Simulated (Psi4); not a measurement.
ZnBH$_{3}$O: single-point calculation

System: ZnBH$_{3}$O.
Method: B3LYP/def2-TZVPP, RKS (Psi4 1.11).

The geometry comes from this level: PBE0-D4/def2-TZVP.

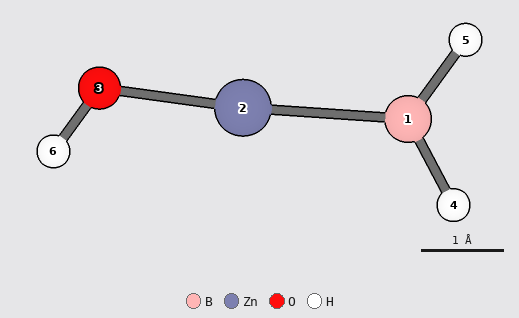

Fig. 1: The input geometry (ball-and-stick view, seen on its broad side; atoms are numbered from 1 in the order of the input). Sticks mark near contacts.

The input (calc.py)
```python
import psi4

psi4.set_memory(1600000000)
psi4.set_num_threads(1)
psi4.set_output_file('run.log', False)

molecule = psi4.geometry("""
0 1
B     -1.105600     0.409400    -0.906500
Zn     0.421100    -0.026500     0.368400
O      1.765400    -0.289800     1.510000
H     -1.663900    -0.437200    -1.543000
H     -1.498500     1.529200    -1.064800
H      2.081400    -1.185100     1.636000
symmetry c1
""")

psi4.set_options({
    'basis': 'def2-TZVPP',
    'scf_type': 'df',
    'scf_initial_accelerator': 'ediis',
})

e_tot = psi4.energy('b3lyp', molecule=molecule)
print('E =', round(e_tot, 9))
```

Run on 1 thread of Intel Xeon (Granite Rapids), 16 GiB of memory available, shared host.

Launch command:
```bash
python calc.py
```

The program's output
```
:20:12:36,37 INFO     [psi4.driver.driver:534] Return energy(): -1881.3501941859704

    h
    h
    h

    -----------------------------------------------------------------------

    Memory:     1.5 GiB
    Threads:    1
                ecpint, einsums, f̶o̶r̶t̶e̶, gauxc, gcp, g̶d̶m̶a̶, geometric, g̶p̶u̶_̶d̶f̶c̶c̶,
                i̶n̶t̶e̶g̶r̶a̶t̶o̶r̶x̶x̶, i̶p̶i̶, libefp, m̶d̶i̶, m̶p̶2̶d̶, m̶r̶c̶c̶, ooo,
                o̶p̶e̶n̶f̶e̶r̶m̶i̶o̶n̶p̶s̶i̶4̶, pcmsolver, p̶s̶i̶4̶f̶o̶c̶k̶c̶i̶, p̶s̶i̶x̶a̶s̶,
                p̶y̶e̶i̶n̶s̶u̶m̶s̶, r̶e̶s̶p̶, s̶i̶m̶i̶n̶t̶, s̶n̶s̶m̶p̶2̶,
                v̶2̶r̶d̶m̶_̶c̶a̶s̶s̶c̶f̶

   => Loading Basis Set <=

    Name: DEF2-TZVPP
    Role: ORBITAL
    Keyword: BASIS

         ---------------------------------------------------------
                                   SCF
                              RKS Reference
                        1 Threads,   1525 MiB Core
         ---------------------------------------------------------

  ==> Geometry <==

    Molecular point group: c1
    Full point group: C1

    Geometry (in Angstrom), charge = 0, multiplicity = 1:

       Center              X                  Y                   Z               Mass
    ------------   -----------------  -----------------  -----------------  -----------------
         B           -1.551513659966     0.429793060000    -1.297578270154    11.009305360000
         ZN          -0.024813659966    -0.006106940000    -0.022678270154    63.929142010000
         O            1.319486340034    -0.269406940000     1.118921729846    15.994914619570
         H           -2.109813659966    -0.416806940000    -1.934078270154     1.007825032230
         H           -1.944413659966     1.549593060000    -1.455878270154     1.007825032230
         H            1.635486340034    -1.164706940000     1.244921729846     1.007825032230

  Running in c1 symmetry.

  Rotational constants: A =      6.13414  B =      0.14551  C =      0.14213 [cm^-1]
  Rotational constants: A = 183896.76859  B =   4362.17352  C =   4261.09767 [MHz]
  Nuclear repulsion =  145.275220650262696

  Charge       = 0
  Multiplicity = 1
  Electrons    = 46
  Nalpha       = 23
  Nbeta        = 23

  ==> Algorithm <==

  SCF Algorithm Type is DF.
  DIIS enabled.
  MOM disabled.
  Fractional occupation disabled.
  Guess Type is SAD.
  Energy threshold   = 1.00e-06
  Density threshold  = 1.00e-06
  Integral threshold = 1.00e-12

  ==> Primary Basis <==

  Basis Set: DEF2-TZVPP
    Blend: DEF2-TZVPP
    Number of shells: 58
    Number of basis functions: 168
    Number of Cartesian functions: 197
    Spherical Harmonics?: true
    Max angular momentum: 4

  ==> DFT Potential <==

   => LibXC <=

    Version 7.1.2

   => Composite Functional: B3LYP <=

    B3LYP Hyb-GGA Exchange-Correlation Functional

    Deriv               =              1
    GGA                 =           TRUE
    Meta                =          FALSE

    Exchange Hybrid     =           TRUE
    MP2 Hybrid          =          FALSE

   => Exchange Functionals <=

    0.0800   Slater exchange
    0.7200         Becke 88

   => Exact (HF) Exchange <=

    0.2000               HF

   => Correlation Functionals <=

    0.1900   Vosko, Wilk & Nusair (VWN5_RPA)
    0.8100   Lee, Yang & Parr

   => LibXC Density Thresholds  <==

    XC_HYB_GGA_XC_B3LYP:  1.00E-15

   => Molecular Quadrature <=

    Radial Scheme          =       TREUTLER
    Pruning Scheme         =           NONE
    Nuclear Scheme         =       TREUTLER

    Blocking Scheme        =         OCTREE
    BS radius alpha        =              1
    Pruning alpha          =              1
    Radial Points          =             75
    Spherical Points       =            302
    Total Points           =         131042
    Total Blocks           =           1055
    Max Points             =            256
    Max Functions          =            165
    Weights Tolerance      =       1.00E-15

   => Loading Basis Set <=

    Name: (DEF2-TZVPP AUX)
    Role: JKFIT
    Keyword: DF_BASIS_SCF

  ==> Integral Setup <==

  DFHelper Memory: AOs need 0.104 GiB; user supplied 0.725 GiB.
  SCF_SUBTYPE=INCORE selected. In-core MEM_DF algorithm will be used.
  Using in-core AOs.

  ==> MemDFJK: Density-Fitted J/K Matrices <==

    J tasked:                   Yes
    K tasked:                   Yes
    wK tasked:                   No
    Memory [MiB]:               742
    Algorithm:                 Core
    Schwarz Cutoff:           1E-12
    Mask sparsity (%):       4.8682
    Fitting Condition:        1E-10

   => Auxiliary Basis Set <=

  Basis Set: (DEF2-TZVPP AUX)
    Blend: DEF2-UNIVERSAL-JKFIT
    Number of shells: 126
    Number of basis functions: 470
    Number of Cartesian functions: 619
    Spherical Harmonics?: true
    Max angular momentum: 6

  Cached 100.0% of DFT collocation blocks in 0.393 [GiB].

  Minimum eigenvalue in the overlap matrix is 1.2133809651E-03.
  Reciprocal condition number of the overlap matrix is 1.9931095583E-04.
    Using symmetric orthogonalization.

  ==> Pre-Iterations <==

  SCF Guess: Superposition of Atomic Densities via on-the-fly atomic UHF (no occupation information).

   -------------------------
    Irrep   Nso     Nmo
   -------------------------
     A        168     168
   -------------------------
    Total     168     168
   -------------------------

  ==> Iterations <==

                           Total Energy        Delta E     RMS |[F,P]|

   @DF-RKS iter SAD: -1877.99245343776101   -1.87799e+03   0.00000e+00
   @DF-RKS iter   1: -1878.66399988071225   -6.71546e-01   2.48572e-02 DIIS/EDIIS
   @DF-RKS iter   2: -1831.94444788826695    4.67196e+01   5.61630e-02 DIIS/EDIIS
   @DF-RKS iter   3: -1880.93113011854416   -4.89867e+01   5.79332e-03 DIIS/EDIIS
   @DF-RKS iter   4: -1881.05149673831647   -1.20367e-01   5.52815e-03 DIIS/EDIIS
   @DF-RKS iter   5: -1881.31898984495660   -2.67493e-01   1.69319e-03 DIIS/EDIIS
   @DF-RKS iter   6: -1881.34791636473165   -2.89265e-02   4.21236e-04 DIIS/EDIIS
   @DF-RKS iter   7: -1881.34997340493442   -2.05704e-03   1.15133e-04 DIIS/EDIIS
   @DF-RKS iter   8: -1881.35019070736644   -2.17302e-04   1.99998e-05 DIIS
   @DF-RKS iter   9: -1881.35019415087709   -3.44351e-06   1.53805e-06 DIIS
   @DF-RKS iter  10: -1881.35019418597039   -3.50933e-08   7.94606e-07 DIIS
  Energy and wave function converged.

  ==> Post-Iterations <==

   Electrons on quadrature grid:
      Ntotal   =   46.0000014878 ; deviation = 1.488e-06

    Orbital Energies [Eh]
    ---------------------

    Doubly Occupied:

       1A   -347.275092     2A    -42.228117     3A    -37.207392
       4A    -37.207115     5A    -37.204520     6A    -19.092352
       7A     -6.775705     8A     -4.839083     9A     -3.230889
      10A     -3.230741    11A     -3.225700    12A     -0.942082
      13A     -0.542114    14A     -0.514276    15A     -0.509990
      16A     -0.509690    17A     -0.509594    18A     -0.495139
      19A     -0.425966    20A     -0.358108    21A     -0.321318
      22A     -0.285395    23A     -0.280596

    Virtual:

      24A     -0.103814    25A     -0.016021    26A     -0.003470
      27A      0.026789    28A      0.052623    29A      0.099105
      30A      0.116736    31A      0.119023    32A      0.136025
      33A      0.148262    34A      0.153206    35A      0.182318
      36A      0.203073    37A      0.222064    38A      0.224849
      39A      0.231566    40A      0.269644    41A      0.346566
      42A      0.401662    43A      0.404040    44A      0.429202
      45A      0.436937    46A      0.458284    47A      0.474405
      48A      0.512781    49A      0.545500    50A      0.592173
      51A      0.607011    52A      0.629505    53A      0.646727
      54A      0.669411    55A      0.725665    56A      0.731794
      57A      0.776131    58A      0.780520    59A      0.788744
      60A      0.946930    61A      0.950253    62A      0.966312
      63A      0.981398    64A      1.084145    65A      1.160835
      66A      1.163216    67A      1.174655    68A      1.209820
      69A      1.221827    70A      1.301635    71A      1.347956
      72A      1.387467    73A      1.413324    74A      1.484671
      75A      1.612845    76A      1.667358    77A      1.760896
      78A      1.789827    79A      1.806313    80A      1.891191
      81A      1.891421    82A      1.945940    83A      1.949611
      84A      1.984810    85A      2.004796    86A      2.025523
      87A      2.058930    88A      2.073259    89A      2.230117
      90A      2.248524    91A      2.265785    92A      2.315086
      93A      2.388397    94A      2.400239    95A      2.632686
      96A      2.724839    97A      2.821523    98A      2.861194
      99A      3.058564   100A      3.124990   101A      3.258774
     102A      3.288539   103A      3.350812   104A      3.370020
     105A      3.470834   106A      3.605426   107A      3.611300
     108A      3.617728   109A      3.736091   110A      3.820245
     111A      3.826422   112A      3.835625   113A      3.849434
     114A      3.850170   115A      3.860236   116A      3.907003
     117A      3.945286   118A      3.988244   119A      3.991860
     120A      4.037083   121A      4.130935   122A      4.146011
     123A      4.196941   124A      4.225301   125A      4.262852
     126A      4.296154   127A      4.364321   128A      4.364937
     129A      4.544878   130A      4.684006   131A      4.758394
     132A      4.770746   133A      4.841035   134A      4.844808
     135A      4.874860   136A      4.886751   137A      5.013668
     138A      5.236341   139A      5.257859   140A      5.471436
     141A      5.510927   142A      5.608220   143A      6.383685
     144A      6.446669   145A      6.471586   146A      6.652332
     147A      6.670626   148A      6.849120   149A      7.146269
     150A      7.371336   151A     14.219907   152A     14.219958
     153A     14.223709   154A     14.223721   155A     14.226335
     156A     14.226534   157A     14.232305   158A     14.235889
     159A     14.254785   160A     14.753297   161A     14.977883
     162A     14.977917   163A     14.987114   164A     14.991397
     165A     15.035077   166A     15.056707   167A     15.174016
     168A     43.496263

    Final Occupation by Irrep:
              A
    DOCC [    23 ]
    NA   [    23 ]
    NB   [    23 ]

  @DF-RKS Final Energy: -1881.35019418597039

   => Energetics <=

    Nuclear Repulsion Energy =            145.2752206502626962
    One-Electron Energy =               -2910.5254558682590869
    Two-Electron Energy =                 952.3271963906529436
    DFT Exchange-Correlation Energy =     -68.4271553586270471
    Empirical Dispersion Energy =           0.0000000000000000
    VV10 Nonlocal Energy =                  0.0000000000000000
    Total Energy =                      -1881.3501941859703948

Computation Completed

Properties will be evaluated at   0.000000,   0.000000,   0.000000 [a0]

Properties computed using the SCF density matrix

 Multipole Moments:

 ------------------------------------------------------------------------------------
     Multipole            Electronic (a.u.)      Nuclear  (a.u.)        Total (a.u.)
 ------------------------------------------------------------------------------------

 L = 1.  Multiply by 2.5417464519 to convert [e a0] to [Debye]
 Dipole X            :          0.3022441           -0.6894257           -0.3871816
 Dipole Y            :          0.0182711           -0.4184217           -0.4001506
 Dipole Z            :          0.2742448           -0.6838927           -0.4096479
 Magnitude           :                                                    0.6912608

 ------------------------------------------------------------------------------------

	total time  =          6 seconds =       0.10 minutes
```

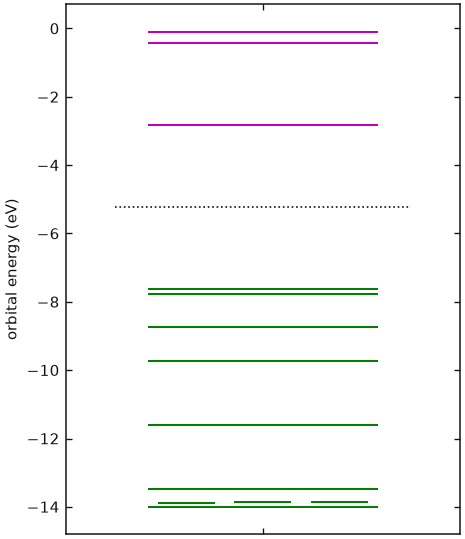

Fig. 2: Orbital energies near the frontier; the dotted line parts filled from empty levels, and levels within 0.02 eV of each other stand side by side. Highest filled −7.64 eV, lowest empty −2.82 eV, 4.82 eV apart.

Results in brief

| quantity | value |
| --- | --- |
| outcome | converged |
| total energy | −1881.350194 hartree |
| basis functions | 168 |
| HOMO | −7.64 eV |
| LUMO | −2.82 eV |
| dipole moment | 1.76 D |
| wall time | 6.6 s |
| peak memory | 0.73 GiB |
